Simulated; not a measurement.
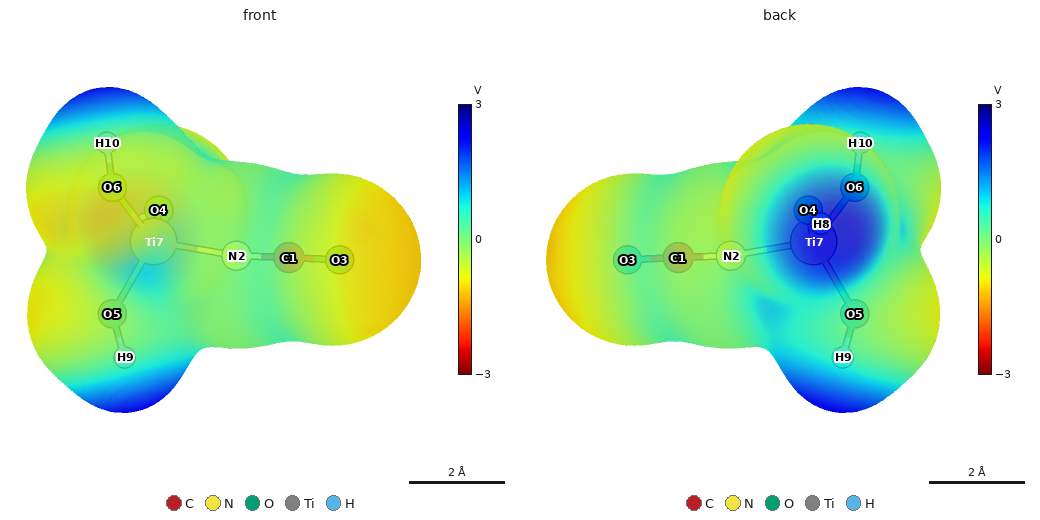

CH3NO4Ti. The molecular electrostatic potential painted on the density surface at 0.001 e/bohr³, seen from the front and from behind; red is negative and blue positive.

Geometry: PBE0-D4/def2-SVP.

These are results of an electronic-structure code, isolated molecule in a Gaussian basis; Kohn-Sham density functional theory, functional PBE0, not measurements.

```xyz
10

C     1.2185   -1.8712    1.2931
N     0.6171   -0.9707    0.7633
O     1.7929   -2.7453    1.8171
O    -1.2657   -0.2709   -1.4403
O    -1.0144    1.5255    0.8405
O     1.0946    1.3599   -1.1108
Ti   -0.1573    0.4364   -0.2563
H    -2.2117   -0.2284   -1.6049
H    -1.3928    1.4393    1.7201
H     1.4019    1.2742   -2.0188
```

> Which sites attract a positive test charge, and which a negative one?

A positive charge is drawn to the negative regions and a negative charge to the positive ones. The most negative region (about −1.1 V) lies over O3, the most positive (about +2.3 V) over H8 and H9. O3 is a likely acceptor of a hydrogen bond.

Time and hardware: the run behind this (10 atoms in its input) took 8.1 s of wall time on 2 threads of Intel Xeon Platinum 8488C (Sapphire Rapids). Command: `dft run input.yaml --threads 2 --pin off --max-ram 6090MiB --events-out events.jsonl --progress --plain --runs-dir runs`. The host was shared with other jobs. The program was a development build.
